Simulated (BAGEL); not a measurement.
# BSiH3OF2 (SMILES FB(F)O[SiH3]): HF/3-21G (density fitting with qzvpp-jkfit)

Aim: the vertical singlet–triplet gap of BSiH3OF2 at HF/3-21G (density fitting with qzvpp-jkfit), from 2 runs. 

Program for the calculation: BAGEL 1.2.2.

4 further runs of the same task are left out: 2 that didn't finish, 2 set aside as unsound or not needed. Runs told in other sessions of the task aren't counted.

## 1. The structure to begin with

BSiH3OF2 has 8 atoms, charge 0, and is taken as a singlet. SMILES: `FB(F)O[SiH3]`. The shape is that of a PBE0-D4/def2-TZVP optimisation.

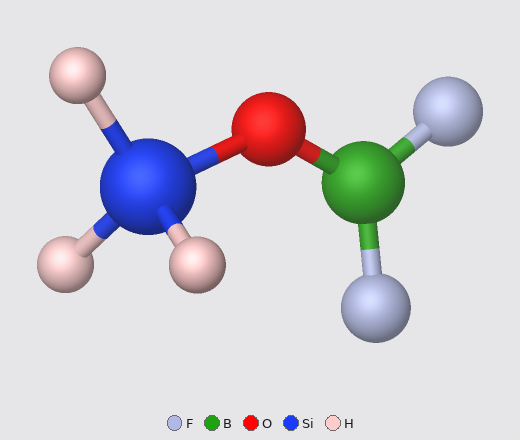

Viewed from a chosen angle; fluorine light blue, boron green, oxygen red, silicon blue, hydrogen pink.

## 2. A single-point energy at HF/3-21G (density fitting with qzvpp-jkfit)

input.json reads:

```json
{ "bagel": [

{
  "title": "molecule",
  "basis": "3-21g",
  "df_basis": "qzvpp-jkfit",
  "angstrom": true,
  "geometry": [
    { "atom": "F", "xyz": [    1.644600,   -1.936200,    1.091800 ] },
    { "atom": "B", "xyz": [    0.585700,   -1.261700,    0.687700 ] },
    { "atom": "F", "xyz": [   -0.607700,   -1.793900,    0.922400 ] },
    { "atom": "O", "xyz": [    0.726600,   -0.084400,    0.064800 ] },
    { "atom": "Si", "xyz": [   -0.345100,    1.014900,   -0.568200 ] },
    { "atom": "H", "xyz": [   -1.234600,    1.517600,    0.506100 ] },
    { "atom": "H", "xyz": [    0.469500,    2.116500,   -1.124900 ] },
    { "atom": "H", "xyz": [   -1.146900,    0.370000,   -1.635500 ] }
  ]
},
{
  "title": "hf"
},
{
  "title": "print",
  "file": "orbitals.molden",
  "orbitals": true
}

]}
```

Launch:

```console
$ BAGEL_NUM_THREADS=1 BAGEL input.json > input.out
```

Standard output:

```text
* using 1 threads per process

  ===============================================================
  ===============================================================

  *** Geometry ***

  { "atom" : "F", "xyz" : [      3.107844,     -3.658888,      2.063203 ] },
  { "atom" : "B", "xyz" : [      1.106813,     -2.384267,      1.299565 ] },
  { "atom" : "F", "xyz" : [     -1.148387,     -3.389980,      1.743083 ] },
  { "atom" : "O", "xyz" : [      1.373075,     -0.159493,      0.122454 ] },
  { "atom" : "Si", "xyz" : [     -0.652144,      1.917883,     -1.073742 ] },
  { "atom" : "H", "xyz" : [     -2.333056,      2.867848,      0.956390 ] },
  { "atom" : "H", "xyz" : [      0.887226,      3.999605,     -2.125753 ] },
  { "atom" : "H", "xyz" : [     -2.167327,      0.699199,     -3.090647 ] },

  Number of auxiliary basis functions:      488

  Since a DF basis is specified, we compute 2- and 3-index integrals:
    o Being stored without compression. Storage requirement is 0.012 GB

  Number of basis functions:       55
  Number of electrons      :       48

    * METHOD: MOLECULE                             0.14

  *** RHF ***

  === Nuclear Repulsion ===
   220.4289584887

      * DIIS with orbital gradients will be used.

  === RHF iteration (3-21g) ===
      0       -585.99773878          0.02865541           0.04
      1       -586.13540459          0.01589216           0.03
      2       -586.17931715          0.00104652           0.03
      3       -586.17975182          0.00041983           0.03
      4       -586.17978865          0.00006457           0.03
      5       -586.17979086          0.00001640           0.03
      6       -586.17979104          0.00000345           0.03
      7       -586.17979104          0.00000130           0.03
      8       -586.17979104          0.00000041           0.03
      9       -586.17979104          0.00000013           0.03
     10       -586.17979104          0.00000004           0.03
     11       -586.17979104          0.00000001           0.03
     12       -586.17979104          0.00000000           0.03
    * SCF iteration converged.

    * Permanent dipole moment:
           (    0.519313,    -0.726379,     0.410292) a.u.

    * METHOD: HF                                   0.51

    * METHOD: PRINT                                0.01

  ===============================================================
```

Wall time 0.86 s (1 thread of AMD EPYC 9B14 (Zen 4), shared host).

## 3. The triplet at the same level

hf.json reads:

```json
{ "bagel" : [

{
  "title" : "molecule",
  "basis" : "3-21g",
  "df_basis" : "qzvpp-jkfit",
  "angstrom" : true,
  "geometry" : [
    { "atom" : "F", "xyz" : [    1.644600,   -1.936200,    1.091800 ] },
    { "atom" : "B", "xyz" : [    0.585700,   -1.261700,    0.687700 ] },
    { "atom" : "F", "xyz" : [   -0.607700,   -1.793900,    0.922400 ] },
    { "atom" : "O", "xyz" : [    0.726600,   -0.084400,    0.064800 ] },
    { "atom" : "Si", "xyz" : [   -0.345100,    1.014900,   -0.568200 ] },
    { "atom" : "H", "xyz" : [   -1.234600,    1.517600,    0.506100 ] },
    { "atom" : "H", "xyz" : [    0.469500,    2.116500,   -1.124900 ] },
    { "atom" : "H", "xyz" : [   -1.146900,    0.370000,   -1.635500 ] }
  ]
},
{
  "title" : "uhf",
  "nopen" : 2
},
{
  "title" : "print",
  "file" : "orbitals.molden",
  "orbitals" : true
}

]}
```

Launch:

```console
$ BAGEL_NUM_THREADS=1 BAGEL hf.json > hf.out
```

Standard output:

```text
* using 1 threads per process

  ===============================================================
  ===============================================================

  *** Geometry ***

  { "atom" : "F", "xyz" : [      3.107844,     -3.658888,      2.063203 ] },
  { "atom" : "B", "xyz" : [      1.106813,     -2.384267,      1.299565 ] },
  { "atom" : "F", "xyz" : [     -1.148387,     -3.389980,      1.743083 ] },
  { "atom" : "O", "xyz" : [      1.373075,     -0.159493,      0.122454 ] },
  { "atom" : "Si", "xyz" : [     -0.652144,      1.917883,     -1.073742 ] },
  { "atom" : "H", "xyz" : [     -2.333056,      2.867848,      0.956390 ] },
  { "atom" : "H", "xyz" : [      0.887226,      3.999605,     -2.125753 ] },
  { "atom" : "H", "xyz" : [     -2.167327,      0.699199,     -3.090647 ] },

  Number of auxiliary basis functions:      488

  Since a DF basis is specified, we compute 2- and 3-index integrals:
    o Being stored without compression. Storage requirement is 0.012 GB

  Number of basis functions:       55
  Number of electrons      :       48

    * METHOD: MOLECULE                             0.16

  *** Open-shell HF ***

  === Nuclear Repulsion ===
   220.4289584887

      * DIIS with orbital gradients will be used.

  === UHF iteration (3-21g) ===
      0       -585.58280095          0.05934646           0.07
      1       -585.75579618          0.03953805           0.07
      2       -585.80608811          0.02592442           0.07
      3       -585.84111319          0.00224142           0.07
      4       -585.84226029          0.00078855           0.07
      5       -585.84296773          0.00039253           0.07
      6       -585.84320079          0.00015546           0.07
      7       -585.84325816          0.00009925           0.07
      8       -585.84328069          0.00005121           0.07
      9       -585.84329139          0.00003115           0.06
     10       -585.84329537          0.00001700           0.14
     11       -585.84329628          0.00001275           0.07
     12       -585.84329655          0.00001184           0.13
     13       -585.84329670          0.00001185           0.07
     14       -585.84329671          0.00001188           0.07
     15       -585.84329671          0.00001188           0.07
     16       -585.84329673          0.00001193           0.07
     17       -585.84329665          0.00001169           0.07
     18       -585.84329633          0.00001057           0.07
     19       -585.84329594          0.00000904           0.07
     20       -585.84329544          0.00000647           0.06
     21       -585.84329518          0.00000421           0.08
     22       -585.84329513          0.00000279           0.07
     23       -585.84329511          0.00000186           0.07
     24       -585.84329512          0.00000099           0.07
     25       -585.84329512          0.00000066           0.07
     26       -585.84329512          0.00000057           0.07
     27       -585.84329512          0.00000047           0.07
     28       -585.84329512          0.00000043           0.07
     29       -585.84329512          0.00000041           0.07
     30       -585.84329512          0.00000039           0.07
     31       -585.84329512          0.00000039           0.07
     32       -585.84329512          0.00000039           0.07
     33       -585.84329512          0.00000039           0.07
     34       -585.84329512          0.00000039           0.07
     35       -585.84329512          0.00000038           0.07
     36       -585.84329512          0.00000020           0.07
     37       -585.84329512          0.00000013           0.07
     38       -585.84329512          0.00000012           0.07
     39       -585.84329512          0.00000011           0.07
     40       -585.84329512          0.00000011           0.07
     41       -585.84329512          0.00000011           0.07
     42       -585.84329512          0.00000011           0.07
     43       -585.84329512          0.00000011           0.07
     44       -585.84329512          0.00000010           0.07
     45       -585.84329512          0.00000010           0.07
     46       -585.84329512          0.00000006           0.07
     47       -585.84329512          0.00000005           0.07
     48       -585.84329512          0.00000004           0.07
     49       -585.84329512          0.00000002           0.07
     50       -585.84329512          0.00000002           0.07
     51       -585.84329512          0.00000002           0.07
     52       -585.84329512          0.00000002           0.07
     53       -585.84329512          0.00000002           0.07
     54       -585.84329512          0.00000002           0.07
     55       -585.84329512          0.00000002           0.08
     56       -585.84329512          0.00000001           0.07
     57       -585.84329512          0.00000001           0.07
     58       -585.84329512          0.00000001           0.07
    * SCF iteration converged.

    * S^2 (UHF) is 2.0426

    * Permanent dipole moment:
           (    0.563629,     0.064197,    -0.008311) a.u.

    * METHOD: UHF                                  4.39

    * METHOD: PRINT                                0.01

  ===============================================================
```

Wall time 4.8 s (1 thread of AMD EPYC 9B14 (Zen 4), shared host).

## 4. Outcome

At HF/3-21G (density fitting with qzvpp-jkfit):

```
                                        quantity          value
                           singlet: total energy  -586.17979 Eh
                          singlet: dipole moment         2.50 D
                            singlet: HOMO energy      -13.16 eV
                            singlet: LUMO energy        3.76 eV
                          singlet: HOMO–LUMO gap       16.92 eV
                           triplet: total energy  -585.84330 Eh
                          triplet: dipole moment         1.44 D
                                   triplet: ⟨S²⟩          2.043
vertical energy of the triplet above the singlet       9.157 eV
```

In words: At this shape the triplet lies 9.16 eV (211 kcal/mol) above the singlet.
